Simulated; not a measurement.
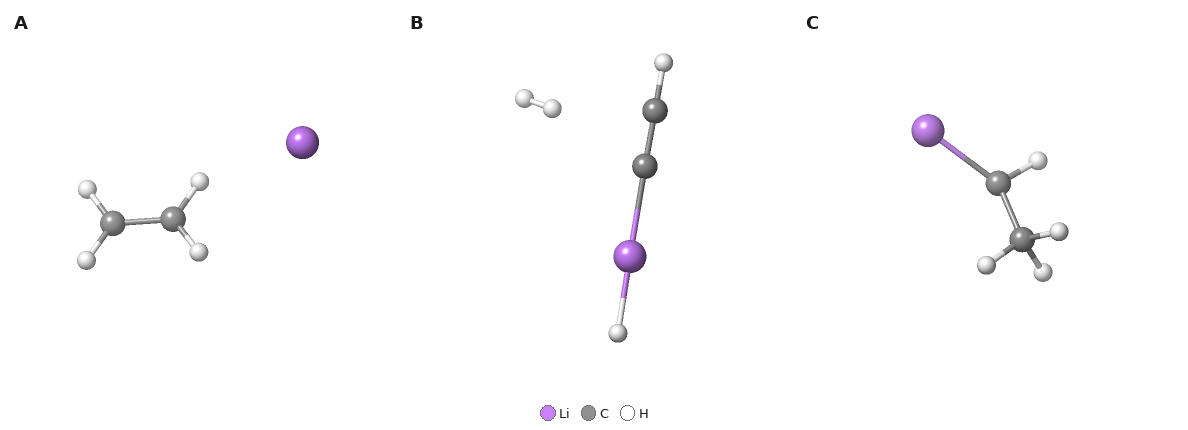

3 stationary structures of one formula. Charge −1, singlet. Geometries: PBE-D4/def2-SVPD. Electronic energies: PBE-D4/def2-SVPD, without zero-point energy. No frequency run is at hand to confirm each as a minimum. Each is one conformer, not always the lowest.

### Rank them by energy, lowest first.

A is lowest; B lies 26.0 kcal/mol above it (Cs), C lies 31.2 kcal/mol above it.

Cost: 3 timed runs behind this (inputs of 7 atoms) took 28 to 60 s of wall time each, on 2 threads of Arm Neoverse V1. The hosts were shared, and the program was a development build.
